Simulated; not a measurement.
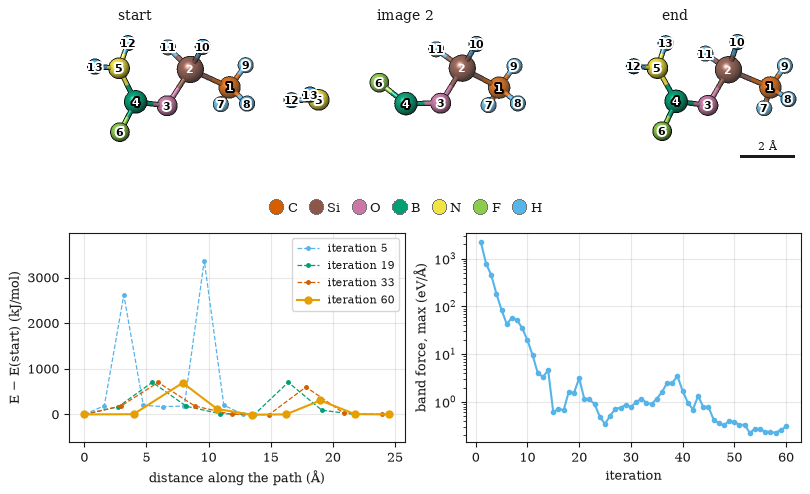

A nudged-elastic-band calculation for CH7BFNOSi. Images are numbered from 0 (start) to 8 (end). The plot follows the band through its iterations. The picture is a ball-and-stick view, seen at a tilt.

Computed with an electronic-structure code, RKS PBE/STO-3G. Set-up: 7 movable images; climbing image; force threshold 0.05 eV/Å; iteration limit 60; starting path through a guess of the saddle point.

### Did the band converge, and can the barrier be trusted?

The result isn't final. The band hadn't converged when the run stopped after 60 iterations. The largest component of the band force went from 2200 to 0.3 eV/Å. The barrier read from it is provisional: over the last two iterations the highest image moved from 696.5 kJ/mol to 692.3 kJ/mol. The first iteration put the highest image at 47345.0 kJ/mol. The barrier is about 692.3 kJ/mol in both directions, with image 2 at the top; the ends have the same energy. Image 4 lies below both ends, at −6.4 kJ/mol, which may mean an intermediate minimum or an end that is no minimum.

Limits of the set-up: STO-3G is a minimal basis, so the numbers are rough.

Timing: the PBE/STO-3G path search behind this (13 atoms in its input) lasted 13 min of wall time on one thread of Intel Xeon Platinum 8488C (Sapphire Rapids), with a peak memory of 0.12 GiB. The host was shared with other jobs. The program was a development build.
